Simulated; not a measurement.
# CsH4Rh3: the cost of one run

Computed with an electronic-structure code (DFT PBE, scalar-relativistic, plane waves, PAW, unless a step's input says otherwise).

**1. Starting point**

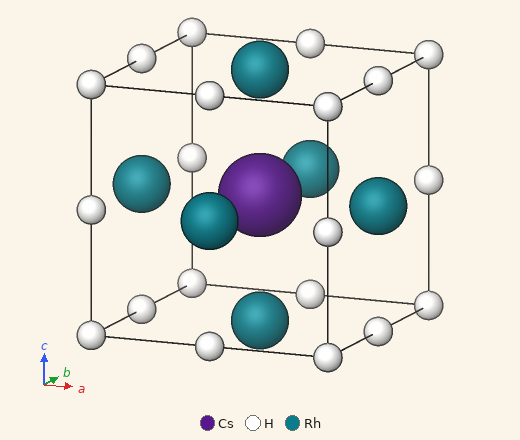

Start, viewed slightly off an axis; caesium purple, hydrogen white, rhodium blue. Atoms on the faces are drawn again on the opposite ones.

Structure file:

```cif
data_structure
_symmetry_space_group_name_H-M 'P 1'
_symmetry_Int_Tables_number 1
_cell_length_a 5.2067
_cell_length_b 5.2067
_cell_length_c 5.2067
_cell_angle_alpha 90.000
_cell_angle_beta 90.000
_cell_angle_gamma 90.000
_cell_volume 141.15
loop_
_atom_site_label
_atom_site_type_symbol
_atom_site_fract_x
_atom_site_fract_y
_atom_site_fract_z
_atom_site_occupancy
Cs1 Cs 0.50000 0.50000 0.50000 1
H1 H 0.50000 0.00000 0.00000 1
H2 H 0.00000 0.50000 0.00000 1
H3 H 0.00000 0.00000 0.50000 1
H4 H 0.00000 0.00000 0.00000 1
Rh1 Rh 0.00000 0.50000 0.50000 1
Rh2 Rh 0.50000 0.00000 0.50000 1
Rh3 Rh 0.50000 0.50000 0.00000 1
```

Recipe of the guess: random cell by space group and Wyckoff sites (Pm-3m, No. 221). Lengths come from tabulated atomic sizes and are only a guess.

**2. The guess as it stands, on a coarse mesh**

Input file input.yaml:

```yaml
crystal:
  lattice:
    - [5.20665703, 0.0, 0.0]
    - [0.0, 5.20665703, 0.0]
    - [0.0, 0.0, 5.20665703]
  atoms:
    - { symbol: Cs, position: [0.5, 0.5, 0.5] }
    - { symbol: H, position: [0.5, 0.0, 0.0] }
    - { symbol: H, position: [0.0, 0.5, 0.0] }
    - { symbol: H, position: [0.0, 0.0, 0.5] }
    - { symbol: H, position: [0.0, 0.0, 0.0] }
    - { symbol: Rh, position: [0.0, 0.5, 0.5] }
    - { symbol: Rh, position: [0.5, 0.0, 0.5] }
    - { symbol: Rh, position: [0.5, 0.5, 0.0] }
basis:
  ecutwfc: 420
kpoints:
  mp_grid: { grid: [4, 4, 4] }
hamiltonian:
  xc: pbe
scf:
  occupations: { method: gaussian, width: 0.1 }
  lower_state_search: "off"
output:
  forces: true
  stress: true
  eigenvalues: true
```

The run is started by

```
> dft run input.yaml --threads 1 --pin off --max-ram 2048MiB --backend cpu --events-out ev --progress --plain --runs-dir out
```

Q: Estimate wall time and peak memory on 1 thread of Arm Neoverse V2, shared host.

About 3.5 s, with a peak of 0.38 GiB.
